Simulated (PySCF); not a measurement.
**C₅H₈O₄, SMILES `COCCC(=O)OC=O`: what the electrons do**

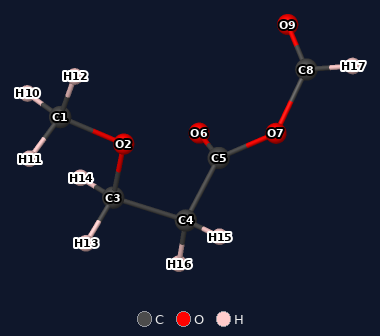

The molecule, with its atoms numbered as below. No frequency check shows the geometry to be a minimum.

Coordinates in Å:

```
C1       2.8243   -1.3668   -0.2432
O2       1.7671   -0.6160    0.2973
C3       1.8113    0.7425   -0.0680
C4       0.5859    1.4369    0.5337
C5      -0.6478    0.8399   -0.0971
O6      -0.9915    0.9784   -1.2263
O7      -1.3399    0.0995    0.8418
C8      -2.3147   -0.7779    0.5141
O9      -2.6650   -1.1116   -0.5659
H10      2.8063   -1.3457   -1.3393
H11      3.7952   -0.9898    0.1018
H12      2.6869   -2.3887    0.1029
H13      2.7327    1.2108    0.3126
H14      1.7941    0.8464   -1.1638
H15      0.5640    1.2784    1.6101
H16      0.6286    2.5004    0.3001
H17     -2.7277   -1.1616    1.4638
```

Part 1: Bonding charge

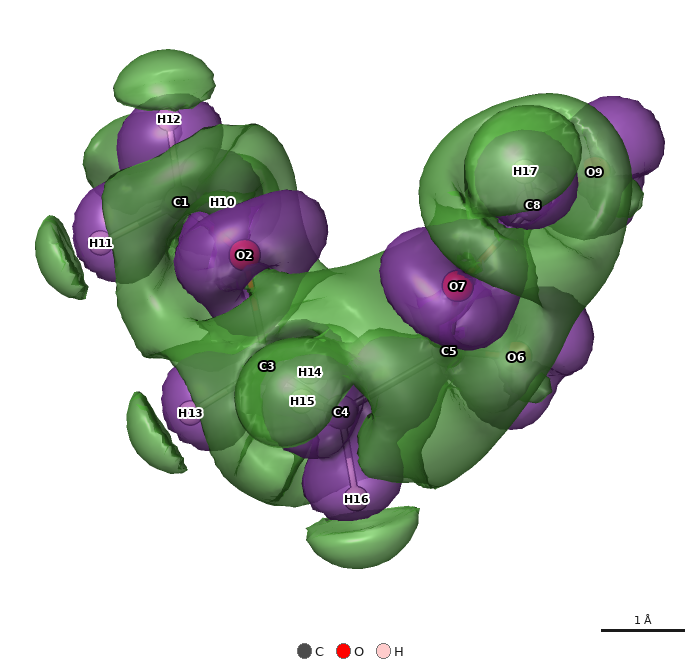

Deformation density (molecule less spherical, spin-averaged free atoms at the same positions), surfaces at ±0.04 e/Å³; purple: gain, green: loss.

PySCF calculation, HF/6-311G**, gas phase; geometry: GFN2-xTB.

Describe the bonding that the map shows.

Answer. The five largest and four smallest: C8–H17: +0.81 e/Å³ at the bond critical point (bond length 1.10 Å, Mayer order 1.0). C8–O9: +0.79 e/Å³ at the bond critical point (bond length 1.18 Å, Mayer order 2.0). C5–O6: +0.78 e/Å³ at the bond critical point (bond length 1.19 Å, Mayer order 2.0). C1–H12: +0.77 e/Å³ at the bond critical point (bond length 1.09 Å, Mayer order 1.0). C3–H14: +0.76 e/Å³ at the bond critical point (bond length 1.10 Å, Mayer order 1.0). O7–C8: +0.19 e/Å³ at the bond critical point (bond length 1.35 Å, Mayer order 1.0). C5–O7: +0.12 e/Å³ at the bond critical point (bond length 1.38 Å, Mayer order 0.9). O2–C3: +0.11 e/Å³ at the bond critical point (bond length 1.41 Å, Mayer order 0.9); up to 0.6 Å beside the axis the gain reaches +0.42 e/Å³. C1–O2: +0.07 e/Å³ at the bond critical point (bond length 1.41 Å, Mayer order 0.9); up to 0.6 Å beside the axis the gain reaches +0.40 e/Å³. In all, 4.2 electrons gather in the regions of gain relative to the promolecule. A small or negative value marks a very polar bond, one between electron-rich atoms, whose free-atom densities already overlap strongly, a long bond to a heavier atom, or a closed-shell contact such as a hydrogen bond.

Part 2: Local ionisation energy

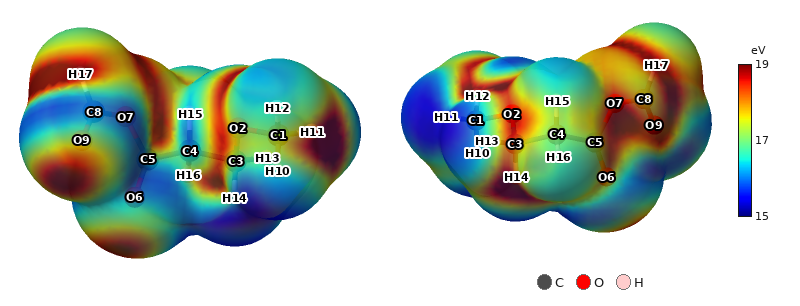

Average local ionisation energy on the surface of electron density 0.001 a.u. (back view left, front view right).

Where are the most loosely bound electrons on this surface?

Answer. The lowest value is 15.3 eV, 1.4 Å from H14. Further minima include 15.8 eV, 1.8 Å from O6; 15.9 eV, 1.8 Å from O9. For comparison, the highest occupied orbital lies at −11.8 eV.

Part 3: Removing or adding an electron

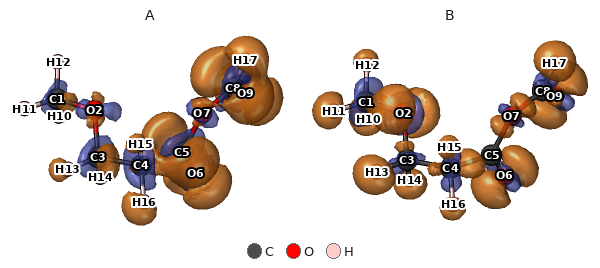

The two Fukui functions at ±0.02 e/Å³ (orange positive, blue negative).

Level of theory: PBE0/6-31G* (PySCF), at a geometry from GFN2-xTB.

Which panel is f⁻ (electron removed) and which f⁺ (electron added)?

Answer. A is f⁺, B is f⁻. f⁻ (Hirshfeld-condensed) is largest on O2 (0.14), O9 (0.14) and O6 (0.12); the vertical ionisation energy is 9.41 eV (the stability of the cation's solution wasn't checked). f⁺ (Hirshfeld-condensed) is largest on O6 (0.16), C8 (0.16) and C5 (0.15); the vertical electron affinity is −1.38 eV (the stability of the anion's solution wasn't checked; negative, but this basis has no diffuse functions, so it doesn't show that the anion is unbound).

What chemical potential and hardness follow from the two energies?

Answer. μ = −(I + A)/2 = −4.02 eV and η = I − A = 10.79 eV.

Of two timed runs behind this (inputs of 17 atoms), the shorter took 15 s of wall time and the longer 4.9 min, on one thread of Intel Xeon at 2.5 GHz (Skylake/Cascade Lake). The hosts were shared, so the times are rough.
